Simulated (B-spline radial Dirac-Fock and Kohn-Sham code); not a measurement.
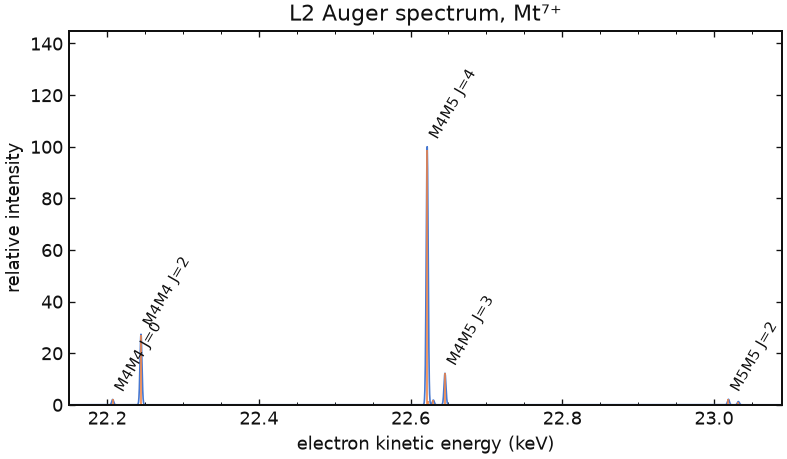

Figure. The Auger multiplet of an L2 hole with both final holes in M45, lines labelled by the leading pair of holes and J, broadened by 3.0 eV full width. Kinetic energies count from the vacuum level; very weak lines are left out. Lines are named by their largest jj component, which in light atoms can differ from the customary names. Species: Mt⁷⁺ ([Rn] 5f14 6d2). Method: Dirac–Fock ΔSCF energies in intermediate coupling of the two holes, Coulomb rates, valence shells as spectators (computed with a B-spline radial atomic code).

The strongest line is L2-M4M5 J=4 at 22.622 keV (67 % of the multiplet), followed by L2-M4M4 J=2 at 22.245 keV (19 %), L2-M4M5 J=3 at 22.645 keV (8.3 %), L2-M5M5 J=2 at 23.019 keV (1.4 %). The lines shown span 22.21 keV to 23.03 keV.

The run behind this took 3.9 min on one thread of AMD EPYC 7571. The host was shared with other jobs, which can slow a run.
